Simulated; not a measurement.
# Calculations on C₂H₄O

### Relaxation

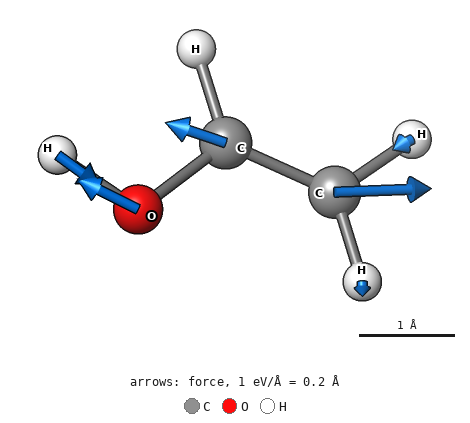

Starting geometry of C$_{2}$H$_{4}$O with the computed forces as blue arrows. The picture is a ball-and-stick view, seen at a tilt.

The run was meant to prepare an end point of a later path (torsion) calculation, from a guessed geometry; whether the relaxed structure still is that end point isn't judged here.

Computed with an electronic-structure code, RKS PBE0-D4/def2-SVP. (no spin polarisation; force threshold 0.015 eV/Å; at most 40 steps)

> What follows when this structure is relaxed?

It isn't relaxed: the largest force vector, on a C atom, is 5.47 eV/Å. The final displacements follow the starting forces only in part (cosine between the two patterns 0.62). The atom that moves furthest after the best rigid fit is the O atom (0.069 Å). Largest moves by element: O 0.069 Å, H 0.060 Å, C 0.050 Å. Near-neighbour distances that change, for instance: H–O 1.028 → 0.961 Å, C–C 1.275 → 1.333 Å, C–H 1.134 → 1.090 Å, C–H 1.070 → 1.092 Å. Among the angles between lasting bonds that change: C–C–H 125.1° → 120.9°, C–C–O 119.0° → 123.1°, H–C–H 115.5° → 119.1°. The energy falls by 7.05 kcal/mol in 5 geometry steps. The largest force component goes from 4.5 to 0.0044 eV/Å. Cost: 9.5 s on 1 thread of Arm Neoverse V1 (shared host), peak memory 0.11 GiB.

### Relaxation

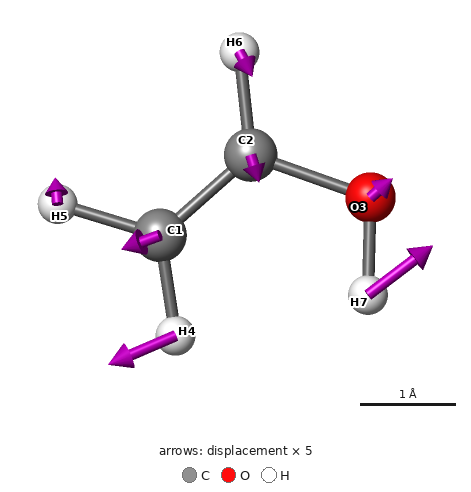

This is a relaxation of C₂H₄O. The starting structure is drawn; purple arrows show the displacements, 5 times their true length. The two geometries are superimposed by the best rigid fit.

The picture is a ball-and-stick view, seen face on.

The run was meant to prepare an end point of a later path (torsion) calculation, from a guessed geometry; whether the relaxed structure still is that end point isn't judged here.

Theory: RKS PBE0-D4/def2-SVP. (no spin polarisation; force threshold 0.015 eV/Å; at most 40 steps)

> What did the optimiser do to the structure, and how much energy did it gain?

Over 5 geometry steps the energy falls by 8.88 kcal/mol. The largest force component goes from 4.9 to 0.0098 eV/Å. H7 moves most after the best rigid fit: 0.17 Å. Largest moves by element: H 0.17 Å, C 0.09 Å, O 0.06 Å. Some distances before and after: O3–H7 1.028 → 0.965 Å, C1–C2 1.275 → 1.336 Å, C1–H5 1.134 → 1.090 Å, C1–H4 1.070 → 1.095 Å. Bond angles that change, for instance: C1–C2–O3 119.0° → 127.3°, O3–C2–H6 115.9° → 110.9°, C1–C2–H6 125.1° → 121.8°.

### Path

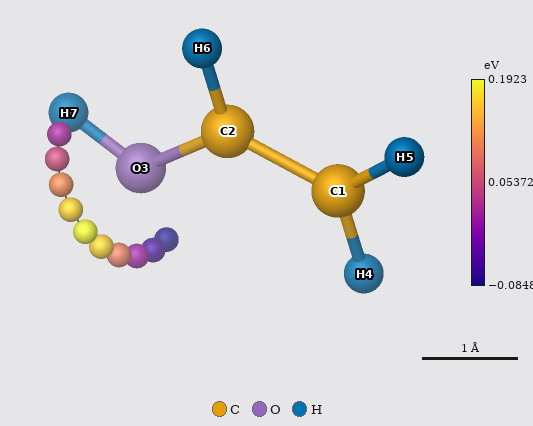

A nudged-elastic-band calculation for C2H4O. Images are numbered from 0 (start) to 10 (end). The start is drawn whole; smaller spheres mark the moving atoms (H) in the later images, joined by lines and coloured by the energy of the image relative to the start. A ball-and-stick model, seen from a free direction.

Level of theory: RKS PBE0-D4/def2-SVP.

Input file:
```yaml
crystal:
  periodic: [false, false, false]
  atoms:
    - { symbol: C, position_ang: [-0.851577, 0.298322, -0.503428] }
    - { symbol: C, position_ang: [0.198325, 0.033856, 0.274509] }
    - { symbol: O, position_ang: [1.1464, -0.872485, -0.048934] }
    - { symbol: H, position_ang: [-0.991917, -0.218068, -1.455606] }
    - { symbol: H, position_ang: [-1.585133, 1.040696, -0.189563] }
    - { symbol: H, position_ang: [0.33629, 0.555029, 1.231359] }
    - { symbol: H, position_ang: [1.808813, -0.905249, 0.645863] }
basis:
  gaussian: { orbitals: def2-SVP }
hamiltonian:
  xc: pbe0
  dispersion: d4
neb:
  order_check: false
  images: 9
  f_tol: 0.05
  max_iterations: 60
  initial_path: idpp
  final_atoms:
    - { symbol: C, position_ang: [-0.72238575, 0.24333761, -0.44259127] }
    - { symbol: C, position_ang: [0.22580297, 0.15689094, 0.49437569] }
    - { symbol: O, position_ang: [1.30705955, -0.64178476, 0.48754782] }
    - { symbol: H, position_ang: [-0.69848292, -0.36497996, -1.35237579] }
    - { symbol: H, position_ang: [-1.55367727, 0.93627163, -0.31251248] }
    - { symbol: H, position_ang: [0.19721049, 0.768858, 1.40216078] }
    - { symbol: H, position_ang: [1.30567394, -1.16649247, -0.32240474] }
```

Launched with:
```bash
dft run input.yaml --threads 1 --pin off --max-ram 2048MiB --backend cpu --events-out ev --progress --plain --runs-dir out
```

### Describe the path and its energy.

The motion is a rotation about the C2–O3 bond by about 180°. No bond forms or breaks between the ends. Forward barrier 0.192 eV, backward barrier 0.277 eV, with image 5 at the top; the reaction energy is −0.085 eV. The band converged in 6 iterations. The largest component of the band force went from 2.2 to 0.042 eV/Å. The climbing image converged on the top of the path. Its vibrational analysis gives one imaginary mode (454i cm⁻¹), as a transition state must have.

The run took 84 s on 1 thread of Arm Neoverse V1, with other jobs on the host, peak memory 0.11 GiB.
